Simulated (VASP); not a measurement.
# SiC (F-43m) under biaxial strain in the (001) plane

Strain engineering needs slopes: what does biaxial strain in the (001) plane do to the lattice and the band edges of SiC?

Program: VASP 6.6.1. Level of theory: LDA; plane waves and PAW (Si, C), in the first sound run; inputs show where later runs differ. Results are calculated unless marked as measured.

## Step 1: Starting point

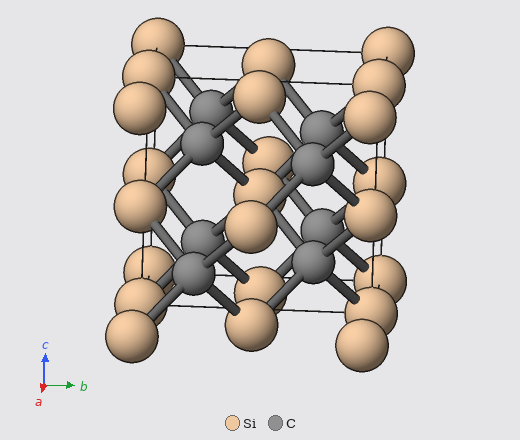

The cell as given, slightly off an axis (silicon light orange, carbon grey). 2×1×1 cells are drawn. This picture shows the conventional cell, with its axes. Bonds to atoms that aren't drawn are left out. Some periodic images of atoms are drawn too.

Structure file:

```cif
data_structure
_symmetry_space_group_name_H-M 'F-43m'
_symmetry_Int_Tables_number 216
_cell_length_a 4.3600
_cell_length_b 4.3600
_cell_length_c 4.3600
_cell_angle_alpha 90.000
_cell_angle_beta 90.000
_cell_angle_gamma 90.000
_cell_volume 82.88
loop_
_atom_site_label
_atom_site_type_symbol
_atom_site_symmetry_multiplicity
_atom_site_Wyckoff_symbol
_atom_site_fract_x
_atom_site_fract_y
_atom_site_fract_z
_atom_site_occupancy
Si1 Si 4 a 0.00000 0.00000 0.00000 1
C1 C 4 d 0.25000 0.25000 0.75000 1
```

## Step 2: Relax the crystal, LDA

The series starts from the cell that this level prefers, so that zero strain is near zero stress.

This step took 2 runs in a row; the last is shown.

Level: LDA; plane waves and PAW (Si, C).

Contents of INCAR:

```
SYSTEM = SiC
PREC = Accurate
ENCUT = 600
EDIFF = 1E-07
NELM = 120
ISMEAR = 0
SIGMA = 0.02
LREAL = .FALSE.
ALGO = Normal
GGA = CA
NBANDS = 10
LORBIT = 11
LWAVE = .FALSE.
LCHARG = .FALSE.
KPAR = 8
IBRION = 2
NSW = 40
ISIF = 3
EDIFFG = -0.005
POTIM = 0.4
```

Contents of POSCAR:

```
SiC
1.0
    0.0000000000      2.1652404209      2.1652404209
    2.1652404209      0.0000000000      2.1652404209
    2.1652404209      2.1652404209      0.0000000000
Si C
1 1
Direct
    0.0000000000      0.0000000000      0.0000000000
    0.2500000000      0.2500000000      0.2500000000
```

Contents of KPOINTS:

```
Automatic mesh
0
Gamma
12 12 12
0 0 0
```

Potentials, in the order of the species: Si and C (LDA family, release 64).

Started as:

```console
$ mpirun -np 8 vasp_std
```

The log of the run:

```text
[banner, memory and clock lines left out]
running    8 mpi-ranks, on    1 nodes
[...]
|                                                                             |
|           W    W    AA    RRRRR   N    N  II  N    N   GGGG   !!!           |
|           W    W   A  A   R    R  NN   N  II  NN   N  G    G  !!!           |
|           W    W  A    A  R    R  N N  N  II  N N  N  G       !!!           |
|           W WW W  AAAAAA  RRRRR   N  N N  II  N  N N  G  GGG   !            |
|           WW  WW  A    A  R   R   N   NN  II  N   NN  G    G                |
|           W    W  A    A  R    R  N    N  II  N    N   GGGG   !!!           |
|                                                                             |
|     For optimal performance we recommend to set                             |
|       NCORE = 2 up to number-of-cores-per-socket                            |
|     NCORE specifies how many cores store one orbital (NPAR=cpu/NCORE).      |
|     This setting can greatly improve the performance of VASP for DFT.       |
[...]
|     Unfortunately you need to use the default for GW and RPA                |
|     calculations (for HF NCORE is supported but not extensively tested      |
|     yet).                                                                   |
|                                                                             |

 LDA part: xc-table for (Slater(with rela. corr.)+CA(PZ))
 , standard interpolation
 POSCAR, INCAR and KPOINTS ok, starting setup
[...]
entering main loop
       N       E                     dE             d eps       ncg     rms          rms(c)
DAV:   1     0.408551955501E+01    0.40855E+01   -0.44454E+03  1504   0.771E+02
DAV:   2    -0.180102019773E+02   -0.22096E+02   -0.20958E+02  1842   0.117E+02
DAV:   3    -0.187329053029E+02   -0.72270E+00   -0.72107E+00  1674   0.186E+01
DAV:   4    -0.187365577239E+02   -0.36524E-02   -0.36521E-02  1648   0.166E+00
[...]
DAV:  11    -0.166448018268E+02   -0.42574E-06   -0.30540E-06  1718   0.119E-02    0.134E-02
DAV:  12    -0.166448016038E+02    0.22294E-06   -0.68107E-07  1496   0.428E-03    0.594E-04
DAV:  13    -0.166448016031E+02    0.76500E-09   -0.28133E-08   750   0.115E-03
   1 F= -.16644802E+02 E0= -.16644802E+02  d E =-.166448E+02
[...]
reached required accuracy - stopping structural energy minimisation
```

Run time: 3 s. Hardware: 8 MPI ranks of Intel Xeon Platinum 8488C (Sapphire Rapids), shared host; peak memory 1.1 GiB.

The logs omit lines about the potential files and the build; timing stands in the text.

Parts of OUTCAR (step 2):

```text
  Total        0.0011091      0.0011091      0.0011091      0.0000000      0.0000000      0.0000000
  in kB        0.0875246      0.0875246      0.0875246      0.0000000      0.0000000      0.0000000
  external PRESSURE =       0.0875246 kB  Pullay stress =       0.0000000 kB

 POSITION                                       TOTAL-FORCE (eV/Angst)
 -----------------------------------------------------------------------------------
      0.00000      0.00000      0.00000        -0.000000     -0.000000     -0.000000
      1.08262      1.08262      1.08262         0.000000      0.000000      0.000000
 -----------------------------------------------------------------------------------
    total drift:                                0.000000      0.000000      0.000000

  FREE ENERGIE OF THE ION-ELECTRON SYSTEM (eV)
  ---------------------------------------------------
  free  energy   TOTEN  =       -16.6448016031 eV

  energy  without entropy=      -16.6448016031  energy(sigma->0) =      -16.64480160

 reached required accuracy - stopping structural energy minimisation

[... 3 further parts left out ...]
[key lines of the parts left out:]
E-fermi :   8.4189
```

Read from the output:

| Property | Result |
| --- | --- |
| energy(sigma→0) of the program | -16.6448 eV |
| stress, compression positive | xx, yy, zz 0.01, 0.01, 0.01 GPa |
| volume | 20.302 Å³ |
| ionic steps | 1 |

## Step 3: Strain along the normal, LDA

One member in full: the plane is strained by -1 %, and the strain along the normal is moved by secant steps until the normal stress is under 0.012 GPa or five steps are spent; the atoms relax at each step.

This step took 3 runs, each at a new trial strain with the atoms of the one before; the last is shown.

Level: LDA; plane waves and PAW (Si, C); cell typed or built by script.

INCAR: that of step 2 with these lines changed.

```diff
@@ -14,7 +14,7 @@
 LCHARG = .FALSE.
-KPAR = 8
-IBRION = 2
-NSW = 40
-ISIF = 3
-EDIFFG = -0.005
-POTIM = 0.4
+KPAR = 2
+IBRION = 1
+NSW = 25
+ISIF = 2
+EDIFFG = -0.004
+POTIM = 0.3
```

Contents of POSCAR:

```
SiC
1.0
    0.0000000000      2.1435880170      2.1803770800
    2.1435880170      0.0000000000      2.1803770800
    2.1435880170      2.1435880170      0.0000000000
Si C
1 1
Direct
    0.0000000000      0.0000000000      0.0000000000
    0.2500000000      0.2500000000      0.2500000000
```

KPOINTS is that of step 2.

Started as:

```console
$ mpirun -np 2 vasp_std
```

The log of the run:

```text
[banner, memory and clock lines left out]
running    2 mpi-ranks, on    1 nodes
[...]
LDA part: xc-table for (Slater(with rela. corr.)+CA(PZ))
 , standard interpolation
 POSCAR, INCAR and KPOINTS ok, starting setup
[...]
entering main loop
       N       E                     dE             d eps       ncg     rms          rms(c)
DAV:   1     0.392815532910E+01    0.39282E+01   -0.44132E+03  3366   0.765E+02
DAV:   2    -0.181094205276E+02   -0.22038E+02   -0.20903E+02  4274   0.120E+02
DAV:   3    -0.187683738522E+02   -0.65895E+00   -0.65746E+00  3866   0.183E+01
DAV:   4    -0.187714708520E+02   -0.30970E-02   -0.30967E-02  3754   0.153E+00
[...]
DAV:  11    -0.166386994454E+02   -0.45404E-06   -0.27500E-06  3910   0.116E-02    0.137E-02
DAV:  12    -0.166386992245E+02    0.22088E-06   -0.67862E-07  3384   0.426E-03    0.576E-04
DAV:  13    -0.166386992235E+02    0.98885E-09   -0.29309E-08  1688   0.118E-03
   1 F= -.16638699E+02 E0= -.16638699E+02  d E =-.166387E+02
 BRION: g(F)=  0.206E-47 g(S)=  0.000E+00
 reached required accuracy - stopping structural energy minimisation
```

It took 12 s on 2 MPI ranks; peak memory 0.29 GiB; 23 s of CPU time.

Parts of OUTCAR (step 3):

```text
  Total        0.5763067      0.5763067      0.0000008      0.0000000      0.0000000      0.0000000
  in kB       46.0808023     46.0808023      0.0000615      0.0000000      0.0000000      0.0000000
  external PRESSURE =      30.7205554 kB  Pullay stress =       0.0000000 kB

 POSITION                                       TOTAL-FORCE (eV/Angst)
 -----------------------------------------------------------------------------------
      0.00000      0.00000      0.00000        -0.000000     -0.000000     -0.000000
      1.07179      1.07179      1.09019         0.000000      0.000000      0.000000
 -----------------------------------------------------------------------------------
    total drift:                                0.000000      0.000000      0.000000

  FREE ENERGIE OF THE ION-ELECTRON SYSTEM (eV)
  ---------------------------------------------------
  free  energy   TOTEN  =       -16.6386992235 eV

  energy  without entropy=      -16.6386992235  energy(sigma->0) =      -16.63869922

[... 1 part as in an earlier step ...]

[... 3 further parts left out ...]
[key lines of the parts left out:]
E-fermi :   8.6005
```

This run gave:

| Quantity | Value |
| --- | --- |
| energy(sigma→0) of the program | -16.6387 eV |
| stress, compression positive | xx, yy, zz 4.61, 4.61, 0.00 GPa |
| ionic steps | 1 |

## Step 4: Band edges, TB-mBJ

Short lines in KPOINTS_OPT sample the zone centre along and across the axis, for masses, and the other valleys.

Level: TB-mBJ; plane waves and PAW (Si, C); cell typed or built by script.

Contents of INCAR:

```
SYSTEM = SiC
PREC = Accurate
ENCUT = 600
EDIFF = 1E-06
NELM = 150
ISMEAR = 0
SIGMA = 0.02
LREAL = .FALSE.
ALGO = Normal
METAGGA = MBJ
LASPH = .TRUE.
NBANDS = 9
LWAVE = .FALSE.
LCHARG = .FALSE.
KPAR = 2
```

POSCAR is that of step 3.

Contents of KPOINTS:

```
Automatic mesh
0
Gamma
9 9 9
0 0 0
```

Contents of KPOINTS_OPT:

```
Line mode
6
Line-mode
Reciprocal
  0.00000000   0.00000000   0.00000000
  0.01735089   0.01735089   0.00000000

  0.00000000   0.00000000   0.00000000
 -0.00000000  -0.01705813  -0.01705813

  0.31000000   0.31000000   0.00000000
  0.50000000   0.50000000   0.00000000

  0.00000000   0.31000000   0.31000000
  0.00000000   0.50000000   0.50000000

  0.45000000   0.45000000   0.45000000
  0.50000000   0.50000000   0.50000000

  0.45000000   0.00000000   0.00000000
  0.50000000   0.00000000   0.00000000

  0.42500000   0.42500000   0.00000000
  0.42500000   0.44205813   0.01705813

  0.50000000   0.50000000   0.50000000
  0.48793808   0.51206192   0.50000000
```

Started as:

```console
$ mpirun -np 2 vasp_std
```

The log of the run:

```text
[banner, memory and clock lines left out]
running    2 mpi-ranks, on    1 nodes
[...]
|                                                                             |
|               ----> ADVICE to this user running VASP <----                  |
|                                                                             |
|     You enforced a specific xc type in the INCAR file but a different       |
|     [... a line on the potential file left out ...]
|     I HOPE YOU KNOW WHAT YOU ARE DOING!                                     |
|                                                                             |

 LDA part: xc-table for (None), standard interpolation
 POSCAR, INCAR and KPOINTS ok, starting setup
[...]
entering main loop
       N       E                     dE             d eps       ncg     rms          rms(c)
DAV:   1     0.306843220883E+01    0.30684E+01   -0.46306E+03  1382   0.870E+02
DAV:   2    -0.212292055948E+02   -0.24298E+02   -0.22813E+02  1831   0.122E+02
DAV:   3    -0.219084763658E+02   -0.67927E+00   -0.67828E+00  1555   0.197E+01
DAV:   4    -0.219111362067E+02   -0.26598E-02   -0.26597E-02  1704   0.147E+00
[...]
DAV:  34    -0.173845306093E+02   -0.32555E-05   -0.75303E-11   678   0.703E-05    0.983E-06
DAV:  35    -0.173845352191E+02   -0.46097E-05   -0.14186E-11   678   0.357E-05    0.143E-05
DAV:  36    -0.173845345051E+02    0.71397E-06   -0.91027E-12   678   0.228E-05
   1 F= -.17384535E+02 E0= -.17384535E+02  d E =-.864812E-18
 Start KPOINTS_OPT (optional k-point list driver)
k-point batch [1-48\48]
       N       E                     dE             ncg
DAV:   1     0.274123352203E+04   -0.10175E+05      904
DAV:   2     0.158644143783E+04   -0.11548E+04     1289
DAV:   3     0.156752040266E+04   -0.18921E+02      967
DAV:   4     0.156745974980E+04   -0.60653E-01     1120
DAV:   5     0.156745960083E+04   -0.14897E-03     1027
DAV:   6     0.156745960009E+04   -0.73580E-06     1072
```

The job ended after 23 s (2 MPI ranks; peak memory 0.3 GiB).

Parts of OUTCAR (step 4):

```text
  LATTYP: Found a body centered tetragonal cell.
 ALAT       =     3.0314912458
 C/A-ratio  =     1.4384848269

 Subroutine GETGRP returns: Found  8 space group operations
 (whereof  8 operations were pure point group operations)

The static configuration has the point symmetry D_2d.

 Found     75 irreducible k-points:

   k-points           NKPTS =     75   k-points in BZ     NKDIM =     75   number of bands    NBANDS=      9

   dimension x,y,z NGX =    24 NGY =   24 NGZ =   24
   dimension x,y,z NGXF=    48 NGYF=   48 NGZF=   48

   ENCUT  =  600.0 eV  44.10 Ry    6.64 a.u.   6.11  6.11  6.05*2*pi/ulx,y,z

   NELECT =       8.0000    total number of electrons

 E-fermi :   8.5745

 k-point     1 :       0.0000    0.0000    0.0000
  band No.  band energies     occupation
      1      -7.3775      2.00000
      2       8.3287      2.00000
      3       8.4627      2.00000
      4       8.4627      2.00000
      5      15.7963      0.00000
      6      16.6431      0.00000
      7      16.6431      0.00000
      8      16.6878      0.00000
      9      23.8973      0.00000

 k-point     2 :       0.1111    0.0000    0.0000
  band No.  band energies     occupation
      1      -7.1355      2.00000
      2       7.2239      2.00000
      3       8.1997      2.00000
      4       8.3057      2.00000
      5      15.9642      0.00000
      6      16.9711      0.00000
      7      16.9755      0.00000
      8      17.1716      0.00000
      9      22.8303      0.00000

  Total       12.3930392     12.3930392     11.5800871      0.0000000     -0.0000000      0.0000000
  in kB      990.9327029    990.9327029    925.9300184      0.0000000     -0.0000000      0.0000000
  external PRESSURE =     969.2651414 kB  Pullay stress =       0.0000000 kB

 POSITION                                       TOTAL-FORCE (eV/Angst)
 -----------------------------------------------------------------------------------
      0.00000      0.00000      0.00000         0.000000      0.000000      0.000000
      1.07179      1.07179      1.09019        -0.000000     -0.000000     -0.000000
 -----------------------------------------------------------------------------------
    total drift:                                0.000007      0.000007      0.000004

  FREE ENERGIE OF THE ION-ELECTRON SYSTEM (eV)
  ---------------------------------------------------
  free  energy   TOTEN  =       -17.3845345051 eV

  energy  without entropy=      -17.3845345051  energy(sigma->0) =      -17.38453451

[... 1 part as in an earlier step ...]

[... 7 further parts left out ...]
```

## Step 5: Band edges, r2SCAN

Short lines in KPOINTS_OPT sample the zone centre along and across the axis, for masses, and the other valleys.

Level: r2SCAN; plane waves and PAW (Si, C); cell typed or built by script.

INCAR: that of step 4 with these lines changed.

```diff
@@ -4,3 +4,3 @@
 EDIFF = 1E-06
-NELM = 150
+NELM = 100
 ISMEAR = 0
@@ -9,3 +9,3 @@
 ALGO = Normal
-METAGGA = MBJ
+METAGGA = R2SCAN
 LASPH = .TRUE.
```

POSCAR is that of step 4.

KPOINTS is that of step 4.

KPOINTS_OPT is that of step 4.

Started as:

```console
$ mpirun -np 2 vasp_std
```

The log of the run:

```text
[banner, memory and clock lines left out]
running    2 mpi-ranks, on    1 nodes
[...]
[... a notice as in an earlier step ...]

 LDA part: xc-table for (None), standard interpolation
 POSCAR, INCAR and KPOINTS ok, starting setup
[...]
entering main loop
       N       E                     dE             d eps       ncg     rms          rms(c)
DAV:   1    -0.377852599883E+02   -0.37785E+02   -0.47310E+03  1406   0.888E+02
DAV:   2    -0.618771082805E+02   -0.24092E+02   -0.22453E+02  1846   0.125E+02
DAV:   3    -0.625525301302E+02   -0.67542E+00   -0.67420E+00  1577   0.200E+01
DAV:   4    -0.625554924630E+02   -0.29623E-02   -0.29622E-02  1780   0.161E+00
[...]
DAV:   9    -0.594090674050E+02   -0.38176E-03   -0.41689E-04  1999   0.218E-01    0.156E-01
DAV:  10    -0.594091514920E+02   -0.84087E-04   -0.75465E-05  1411   0.102E-01    0.135E-02
DAV:  11    -0.594091511264E+02    0.36566E-06   -0.65831E-07  1789   0.689E-03
   1 F= -.59409151E+02 E0= -.59409151E+02  d E =-.939741E-39
 Start KPOINTS_OPT (optional k-point list driver)
k-point batch [1-48\48]
       N       E                     dE             ncg
DAV:   1     0.268601792802E+04   -0.10230E+05      920
DAV:   2     0.154128090191E+04   -0.11447E+04     1274
DAV:   3     0.151973099585E+04   -0.21550E+02      991
DAV:   4     0.151965245443E+04   -0.78541E-01     1152
DAV:   5     0.151965223170E+04   -0.22273E-03     1014
DAV:   6     0.151965222995E+04   -0.17524E-05     1216
DAV:   7     0.151965222994E+04   -0.49802E-08      849
```

It took 26 s on 2 MPI ranks; peak memory 0.3 GiB.

Parts of OUTCAR (step 5):

```text
  Total        0.9124500      0.9124500      0.2850836      0.0000000     -0.0000000      0.0000000
  in kB       72.9584152     72.9584152     22.7949501      0.0000000     -0.0000000      0.0000000
  external PRESSURE =      56.2372602 kB  Pullay stress =       0.0000000 kB

 POSITION                                       TOTAL-FORCE (eV/Angst)
 -----------------------------------------------------------------------------------
      0.00000      0.00000      0.00000        -0.000000     -0.000000     -0.000000
      1.07179      1.07179      1.09019         0.000000      0.000000      0.000000
 -----------------------------------------------------------------------------------
    total drift:                               -0.000001     -0.000001     -0.000001

  FREE ENERGIE OF THE ION-ELECTRON SYSTEM (eV)
  ---------------------------------------------------
  free  energy   TOTEN  =       -59.4091511264 eV

  energy  without entropy=      -59.4091511264  energy(sigma->0) =      -59.40915113

[... 2 parts as in an earlier step ...]

[... 1 further part left out ...]
[key lines of the parts left out:]
E-fermi :   8.7154
```

This run gave:

| Property | Result |
| --- | --- |
| energy(sigma→0) of the program | -59.4092 eV |
| stress, compression positive | xx, yy, zz 7.30, 7.30, 2.28 GPa |

The run ends at a pressure of 5.62 GPa.

(Part 1 of 2 ends here.)

[Lines on the potential files, build, host, timing and source positions are cut from VASP's logs without a mark.]

[Logs are printed without paths, hosts, clocks, repeated set-up lines and the standing remarks that a program may print on its own settings, such as how far it seeks lower states.]

[Hosts, paths, dates, database ids (printed as entryN), source tags and the programs' standing remarks are cut or masked in the printed files.]

[In band tables of VASP the shares of atoms and orbitals are scaled to a sum of 1 inside the atoms' spheres.]
